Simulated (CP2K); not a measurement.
# 50SiO₂–25CaO–25Al₂O₃ (mol %) glass: distribution of bond angles

A 50SiO₂–25CaO–25Al₂O₃ (mol %) glass at 2.69 g/cm³. 78 atoms were held at 4000 K as a melt, then quenched to 300 K at 60 K/ps, with the pair potential of Pedone and co-workers (2006). After that cell and atoms were relaxed with PBE in CP2K.

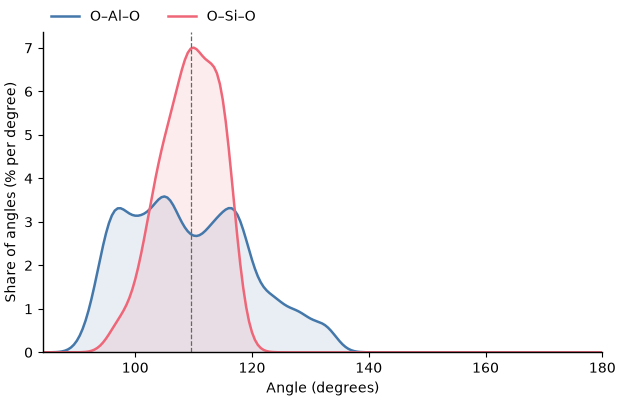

The O–Al–O angles average 109.1° with a standard deviation of 10.2°; every Al atom has four neighbours, and a regular tetrahedron has 109.5° (dashed). The O–Si–O angles average 109.3° with a standard deviation of 4.8°; every Si atom has four neighbours, and a regular tetrahedron has 109.5° (dashed). The curves are smoothed by 2°.

Values given without a source come from calculations.

The run (CP2K, relaxation, PBE, CaAl2Si2O8, 78 atoms, k-mesh 1×1×1, basis DZVP-MOLOPT-SR-GTH) took 28 min on 4 MPI ranks of Arm Neoverse V1, shared host.
